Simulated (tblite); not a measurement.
# CH6B2Br− (SMILES B[BH2-]CBr), step by step

Aim: a series of 10 runs (GFN2-xTB) of CH6B2Br−. The setting varied is the displacement, fmax, accuracy. 

Program for the calculation: tblite 0.8.0.

10 further runs of the same task are left out: 10 set aside as unsound or not needed.

## 1. The system as given

The species is CH6B2Br− (10 atoms), meant as a singlet with charge -1. As SMILES, `B[BH2-]CBr`. Geometry: optimised at GFN2-xTB. This is one conformer, not always the lowest.

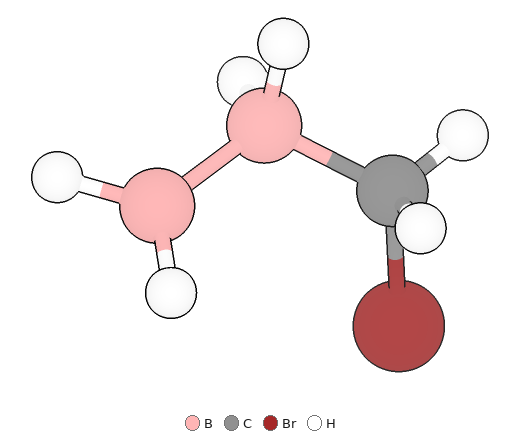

The structure, seen from a chosen angle (boron pink, carbon grey, bromine red, hydrogen white).

## 2. The harmonic vibrations at GFN2-xTB (run 1)

File script.py:

```python
import json
import numpy as np
from tblite.interface import Calculator
from ase.data import atomic_masses

symbols = ["B", "B", "C", "Br", "H", "H", "H", "H", "H", "H"]
numbers = np.array([5, 5, 6, 35, 1, 1, 1, 1, 1, 1])
positions = np.array([
    [-1.509660, 0.197830, -0.457659],
    [0.103868, 0.620906, -0.283711],
    [1.016608, -0.446888, 0.587508],
    [1.259642, -2.218347, -0.261918],
    [-2.077057, -0.631573, 0.187940],
    [-2.258425, 0.769020, -1.191335],
    [0.700578, 0.890978, -1.316177],
    [0.136403, 1.639840, 0.420174],
    [0.580459, -0.700268, 1.557584],
    [2.047575, -0.121509, 0.757595],
]) / 0.5291772  # angstrom to bohr

calc = Calculator("GFN2-xTB", numbers, positions, charge=-1, uhf=0)
calc.set("verbosity", 0)
calc.set("accuracy", 1)
result = calc.singlepoint()
h = 0.002  # bohr
n = positions.size
H, D = np.zeros((n, n)), np.zeros((n, 3))
for a in range(n):
    g, d = [], []
    for sign in (1, -1):
        x = positions.ravel().copy()
        x[a] += sign * h
        calc.update(x.reshape(-1, 3))
        y = calc.singlepoint()
        g.append(y.get('gradient').ravel())
        d.append(y.get('dipole'))
    H[a], D[a] = (g[0] - g[1]) / (2 * h), (d[0] - d[1]) / (2 * h)
mass = np.repeat(atomic_masses[numbers], 3)
H = (H + H.T) / 2 / np.sqrt(np.outer(mass, mass))
# project out translations and rotations
com = positions - atomic_masses[numbers] @ positions / atomic_masses[numbers].sum()
T = [np.tile(v, len(numbers)) for v in np.eye(3)] + [np.cross(com, v).ravel() for v in np.eye(3)]
U, sv, _ = np.linalg.svd((np.array(T) * np.sqrt(mass)).T)
Q = U[:, (sv > 1e-3 * sv.max()).sum():]
w, V = np.linalg.eigh(Q.T @ H @ Q)
freq = np.sign(w) * np.sqrt(np.abs(w)) * 5140.487
inten = (((Q @ V).T / np.sqrt(mass)) @ D) ** 2
inten = inten.sum(axis=1) * 974.88
print(f"E = {result.get('energy'):.8f} Eh, max gradient {np.abs(result.get('gradient')).max():.2e} Eh/bohr")
print("mode   frequency/cm^-1   IR/(km/mol)")
for i, (v, s) in enumerate(zip(freq, inten), 1):
    print(f"{i:4d} {v:14.2f} {s:14.3f}")
zpe = freq[freq > 0].sum() / 2 / 219474.63
print(f"imaginary modes: {(freq < -10).sum()}, zero-point energy {zpe:.6f} Eh = {zpe * 627.5095:.4f} kcal/mol")
out = {k: np.asarray(result.get(k)).tolist() for k in ("energy", "gradient", "charges", "dipole", "orbital-energies", "orbital-occupations")}
out.update(symbols=symbols, positions=(positions * 0.529177210903).tolist(), frequencies=freq.tolist(), intensities=inten.tolist(), zpe=zpe)
json.dump(out, open("results.json", "w"))
```

On the command line:

```console
python script.py
```

The program printed:

```text
E = -11.93130655 Eh, max gradient 2.03e-05 Eh/bohr
mode   frequency/cm^-1   IR/(km/mol)
   1          82.62          1.111
   2         140.79          3.798
   3         187.41          6.758
   4         294.96          7.108
   5         405.30          5.050
   6         518.06          3.185
   7         646.91          5.215
   8         685.06          6.680
   9         793.52         57.771
  10         828.09         64.232
  11         876.05         42.667
  12         966.00         48.714
  13        1089.94         98.660
  14        1153.81         76.820
  15        1212.06        147.960
  16        1218.20         13.963
  17        1249.63        112.659
  18        1466.59         22.230
  19        2011.99        536.663
  20        2169.78        318.122
  21        2387.63        437.105
  22        2434.19        272.314
  23        2913.24         91.850
  24        2934.66         62.168
imaginary modes: 0, zero-point energy 0.065307 Eh = 40.9808 kcal/mol
```

Run time: 0.88 s. Hardware: 1 thread of Intel Xeon at 2.50GHz (Skylake/Cascade Lake), shared host.

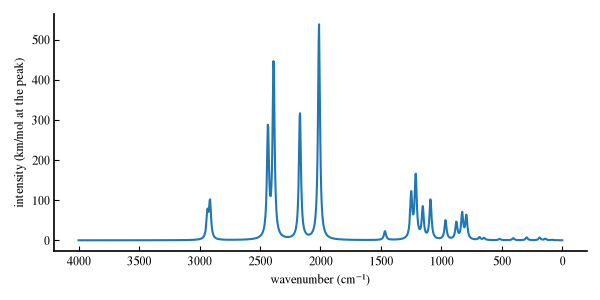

Harmonic infrared spectrum, unscaled, lines broadened by 10 cm⁻¹.

## 3. The harmonic vibrations at GFN2-xTB (run 2)

script.py, as its differences from that of step 2:

```diff
@@ -18,9 +18,9 @@
     [2.047575, -0.121509, 0.757595],
-]) / 0.5291772  # angstrom to bohr
+]) / 0.5291772
 
-calc = Calculator("GFN2-xTB", numbers, positions, charge=-1, uhf=0)
-calc.set("verbosity", 0)
-calc.set("accuracy", 1)
-result = calc.singlepoint()
-h = 0.002  # bohr
+calculator = Calculator("GFN2-xTB", numbers, positions, charge=-1, uhf=0)
+calculator.set("verbosity", 0)
+calculator.set("accuracy", 1)
+wfn = calculator.singlepoint()
+h = 0.005  # bohr
 n = positions.size
@@ -32,4 +32,4 @@
         x[a] += sign * h
-        calc.update(x.reshape(-1, 3))
-        y = calc.singlepoint()
+        calculator.update(x.reshape(-1, 3))
+        y = calculator.singlepoint()
         g.append(y.get('gradient').ravel())
@@ -48,3 +48,3 @@
 inten = inten.sum(axis=1) * 974.88
-print(f"E = {result.get('energy'):.8f} Eh, max gradient {np.abs(result.get('gradient')).max():.2e} Eh/bohr")
+print(f"E = {wfn.get('energy'):.8f} Eh, max gradient {np.abs(wfn.get('gradient')).max():.2e} Eh/bohr")
 print("mode   frequency/cm^-1   IR/(km/mol)")
@@ -54,3 +54,3 @@
 print(f"imaginary modes: {(freq < -10).sum()}, zero-point energy {zpe:.6f} Eh = {zpe * 627.5095:.4f} kcal/mol")
-out = {k: np.asarray(result.get(k)).tolist() for k in ("energy", "gradient", "charges", "dipole", "orbital-energies", "orbital-occupations")}
+out = {k: np.asarray(wfn.get(k)).tolist() for k in ("energy", "gradient", "charges", "dipole", "orbital-energies", "orbital-occupations")}
 out.update(symbols=symbols, positions=(positions * 0.529177210903).tolist(), frequencies=freq.tolist(), intensities=inten.tolist(), zpe=zpe)
```

On the command line:

```console
python script.py
```

The program printed:

```text
E = -11.93130655 Eh, max gradient 2.03e-05 Eh/bohr
mode   frequency/cm^-1   IR/(km/mol)
   1          82.60          1.112
   2         140.70          3.789
   3         187.38          6.765
   4         294.95          7.107
   5         405.28          5.050
   6         518.06          3.185
   7         646.89          5.215
   8         685.06          6.679
   9         793.52         57.796
  10         828.08         64.228
  11         876.04         42.655
  12         966.00         48.711
  13        1089.93         98.663
  14        1153.81         76.821
  15        1212.06        147.964
  16        1218.19         13.957
  17        1249.62        112.656
  18        1466.58         22.229
  19        2012.01        536.664
  20        2169.80        318.123
  21        2387.64        437.110
  22        2434.19        272.311
  23        2913.28         91.855
  24        2934.69         62.165
imaginary modes: 0, zero-point energy 0.065307 Eh = 40.9806 kcal/mol
```

Wall time 0.82 s (1 thread of Intel Xeon at 2.50GHz (Skylake/Cascade Lake), shared host).

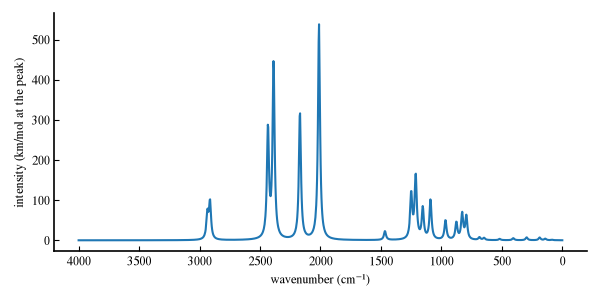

Harmonic infrared spectrum, unscaled, lines broadened by 10 cm⁻¹.

Runs 3 to 5 aren't shown in full; the table further down has their settings and results.

## 4. A single-point energy at GFN2-xTB (ALPB methanol, accuracy 3) (run 6)

File xtb_job.py:

```python
"""GFN2-xTB single point with ASE"""
import json
import numpy as np
from ase import Atom, Atoms
from tblite.ase import TBLite
from ase.units import Debye

atoms = Atoms([
    Atom("B", (-1.508120, 0.197110, -0.457840)),
    Atom("B", (0.103370, 0.626580, -0.278830)),
    Atom("C", (1.016040, -0.444290, 0.588600)),
    Atom("Br", (1.237120, -2.220570, -0.256550)),
    Atom("H", (-2.067600, -0.647380, 0.172790)),
    Atom("H", (-2.258910, 0.764370, -1.192110)),
    Atom("H", (0.697850, 0.896500, -1.312610)),
    Atom("H", (0.141470, 1.644750, 0.426190)),
    Atom("H", (0.587460, -0.690320, 1.563520)),
    Atom("H", (2.051310, -0.126760, 0.746840)),
])
start = atoms.get_positions()

atoms.calc = TBLite(
    method="GFN2-xTB",
    charge=-1,
    accuracy=3,
    solvation=("alpb", "methanol"),
)
print(f"E: {atoms.get_potential_energy():.6f} eV")
print(f"Dipole: {np.linalg.norm(atoms.get_dipole_moment()) / Debye:.4f} D")
print("Charges:", np.round(atoms.get_charges(), 4))
json.dump(dict(energy=atoms.get_potential_energy(), forces=atoms.get_forces().tolist(), dipole=atoms.get_dipole_moment().tolist(), charges=atoms.get_charges().tolist(),
               symbols=atoms.get_chemical_symbols(), start=start.tolist(), final=atoms.positions.tolist()), open("results.json", "w"))
```

On the command line:

```console
python xtb_job.py
```

The program printed:

```text
------------------------------------------------------------
  cycle        total energy    energy error   density error
------------------------------------------------------------
      1     -11.91621766821  -1.1994108E+01   3.5071624E-01
      2     -11.99280395164  -7.6586283E-02   2.3382582E-01
      3     -11.98607254752   6.7314041E-03   7.5725540E-02
      4     -12.00965242599  -2.3579878E-02   3.6005499E-02
      5     -12.01363758199  -3.9851560E-03   2.3346945E-02
      6     -12.01426504463  -6.2746264E-04   1.6206172E-02
      7     -12.01474368382  -4.7863919E-04   1.0439843E-02
      8     -12.01482215156  -7.8467736E-05   5.2543402E-03
      9     -12.01495064234  -1.2849079E-04   1.9973433E-03
     10     -12.01496253449  -1.1892149E-05   6.6079340E-04
     11     -12.01496241407   1.2041924E-07   5.4820313E-04
     12     -12.01496391920  -1.5051243E-06   1.1328038E-04
     13     -12.01496393954  -2.0341828E-08   4.3850180E-05
------------------------------------------------------------

 total:                                   0.008 sec
E: -326.943822 eV
Dipole: 4.7713 D
Charges: [ 0.2247  0.1203 -0.0311 -0.3086 -0.2107 -0.2137 -0.2638 -0.2589 -0.0303
 -0.0279]
```

It took 0.37 s on 1 thread of Intel Xeon at 2.50GHz (Skylake/Cascade Lake), shared host; peak memory 0.11 GiB.

Runs 7 to 9 aren't shown in full; the table further down has their settings and results.

## 5. The energy at GFN2-xTB (ALPB methanol) (run 10)

File script.py:

```python
"""GFN2-xTB single point with ASE"""
import json
import numpy as np
from ase import Atoms
from tblite.ase import TBLite
from ase.units import kcal, mol as mol_
from ase.units import Debye

atoms = Atoms(
    symbols=["B", "B", "C", "Br", "H", "H", "H", "H", "H", "H"],
    positions=[
        [-1.508120, 0.197110, -0.457840],
        [0.103370, 0.626580, -0.278830],
        [1.016040, -0.444290, 0.588600],
        [1.237120, -2.220570, -0.256550],
        [-2.067600, -0.647380, 0.172790],
        [-2.258910, 0.764370, -1.192110],
        [0.697850, 0.896500, -1.312610],
        [0.141470, 1.644750, 0.426190],
        [0.587460, -0.690320, 1.563520],
        [2.051310, -0.126760, 0.746840],
    ],
)
start = atoms.get_positions()

atoms.calc = TBLite(
    method="GFN2-xTB",
    charge=-1,
    accuracy=0.01,
    solvation=("alpb", "methanol"),
)
print(f"Potential energy: {atoms.get_potential_energy() / (kcal / mol_):.6f} kcal/mol")
print(f"Dipole: {np.linalg.norm(atoms.get_dipole_moment()) / Debye:.4f} D")
print("Charges:", np.round(atoms.get_charges(), 4))
json.dump(dict(energy=atoms.get_potential_energy(), forces=atoms.get_forces().tolist(), dipole=atoms.get_dipole_moment().tolist(), charges=atoms.get_charges().tolist(),
               symbols=atoms.get_chemical_symbols(), start=start.tolist(), final=atoms.positions.tolist()), open("results.json", "w"))
```

On the command line:

```console
python script.py
```

The program printed:

```text
------------------------------------------------------------
  cycle        total energy    energy error   density error
------------------------------------------------------------
      1     -11.91621766821  -1.1994108E+01   3.5071624E-01
      2     -11.99280395164  -7.6586283E-02   2.3382582E-01
      3     -11.98607254752   6.7314041E-03   7.5725540E-02
      4     -12.00965242599  -2.3579878E-02   3.6005499E-02
      5     -12.01363758199  -3.9851560E-03   2.3346945E-02
      6     -12.01426504463  -6.2746264E-04   1.6206172E-02
      7     -12.01474368382  -4.7863919E-04   1.0439843E-02
      8     -12.01482215156  -7.8467736E-05   5.2543402E-03
      9     -12.01495064234  -1.2849079E-04   1.9973433E-03
     10     -12.01496253449  -1.1892149E-05   6.6079340E-04
     11     -12.01496241407   1.2041924E-07   5.4820313E-04
     12     -12.01496391920  -1.5051243E-06   1.1328038E-04
     13     -12.01496393954  -2.0341828E-08   4.3850180E-05
     14     -12.01496394816  -8.6156291E-09   1.1664387E-05
     15     -12.01496394845  -2.9008262E-10   1.6628223E-06
     16     -12.01496394844   1.5702994E-12   6.9177897E-07
     17     -12.01496394845  -1.9930724E-12   2.3974011E-07
     18     -12.01496394845  -2.6467717E-13   1.2090154E-07
------------------------------------------------------------

 total:                                   0.011 sec
Potential energy: -7539.503706 kcal/mol
Dipole: 4.7715 D
Charges: [ 0.2247  0.1201 -0.0311 -0.3085 -0.2107 -0.2136 -0.2637 -0.2589 -0.0304
 -0.0279]
```

Run time: 0.41 s. Hardware: 1 thread of Intel Xeon at 2.50GHz (Skylake/Cascade Lake), shared host; peak memory 0.11 GiB.

## 6. All runs side by side

| run | level | displacement | accuracy | fmax | energy (Eh) | largest force (eV/Å) | wall time |
| --- | --- | --- | --- | --- | --- | --- | --- |
| 1 | GFN2-xTB | 0.002 | 1 | – | -11.931307 | 0.001 | 0.88 s |
| 2 | GFN2-xTB | 0.005 | 1 | – | -11.931307 | 0.001 | 0.82 s |
| 3 | GFN2-xTB (ALPB methanol) | – | – | 0.05 | -12.015172 | – | 1.4 s |
| 4 | GFN2-xTB (ALPB methanol) | – | – | 0.02 | -12.015237 | – | 1.6 s |
| 5 | GFN2-xTB (ALPB methanol) | – | – | 0.005 | -12.015292 | – | 2.3 s |
| 6 | GFN2-xTB (ALPB methanol, accuracy 3) | – | 3 | – | -12.014964 | 0.268 | 0.37 s |
| 7 | GFN2-xTB (ALPB methanol) | – | 1 | – | -12.014964 | 0.268 | 0.42 s |
| 8 | GFN2-xTB (ALPB methanol) | – | 0.3 | – | -12.014964 | 0.268 | 0.42 s |
| 9 | GFN2-xTB (ALPB methanol) | – | 0.1 | – | -12.014964 | 0.268 | 0.45 s |
| 10 | GFN2-xTB (ALPB methanol) | – | 0.01 | – | -12.014964 | 0.268 | 0.41 s |

Convergence of the total energy of singlet CH6B2Br− with the accuracy, against the last point:

| accuracy | from the last (mEh) | wall time |
| --- | --- | --- |
| 3 | +0.000 | 0.37 s |
| 1 | +0.000 | 0.42 s |
| 0.3 | +0.000 | 0.42 s |
| 0.1 | +0.000 | 0.45 s |
| 0.01 | +0.000 | 0.41 s |

Convergence of the largest force on an atom of singlet CH6B2Br− with the accuracy, against the last point:

| accuracy | from the last (eV/Å) | wall time |
| --- | --- | --- |
| 3 | +0.00003 | 0.37 s |
| 1 | +0.00003 | 0.42 s |
| 0.3 | +0.00001 | 0.42 s |
| 0.1 | +0.00001 | 0.45 s |
| 0.01 | +0.00000 | 0.41 s |

## 7. What came out

| quantity | value |
| --- | --- |
| run 10, GFN2-xTB: total energy | -12.01496 Eh |
| run 10, GFN2-xTB: largest force on an atom | 0.268 eV/Å |

All runs together took 9.1 s, the longest 2.3 s.
